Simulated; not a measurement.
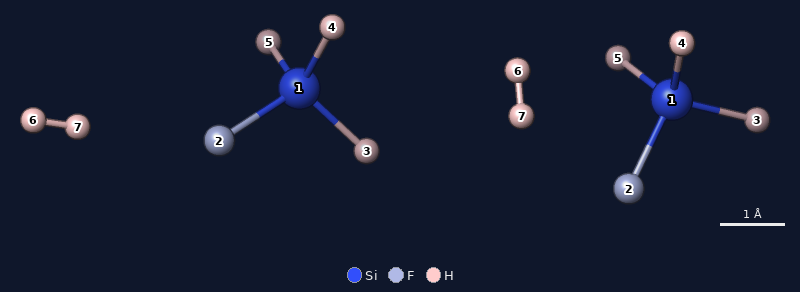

Two geometries of SiH5F, drawn at one scale. One is the start of a relaxation, the other its converged end. The picture is a ball-and-stick view, seen at a tilt.

All numbers below come from RKS B3LYP/def2-SVP. Settings: no spin polarisation; force threshold 0.03 eV/Å; at most 50 steps.

Which one is relaxed?

The left one is the relaxed one. The run was meant to prepare an end point of a later path (reaction) calculation, from a guessed geometry; whether the relaxed structure still is that end point isn't judged here. After 21 accepted moves (23 points after the start) the energy has fallen by 4.28 kcal/mol. The largest force component goes from 1.4 to 0.0099 eV/Å. The line search rejected the trial steps at points 12, 15 of the run, counted from 0. The forces were under the threshold at step 10 (counted from 0), but the run went on from there. The largest move after the best rigid fit is that of H6, 1.67 Å. Largest moves by element: H 1.67 Å, F 0.77 Å, Si 0.51 Å. Some distances before and after: H6–H7 0.717 → 0.761 Å, Si1–F2 1.613 → 1.632 Å.

Timing: the B3LYP/def2-SVP relaxation behind this (7 atoms in its input) needed 31 s (wall time) on one thread of Arm Neoverse V1, with a peak memory of 0.11 GiB. The command was `dft run input.yaml --threads 1 --pin off --max-ram 2048MiB --backend cpu --events-out ev --progress --plain --runs-dir out`. The host was shared, and the program was a development build.
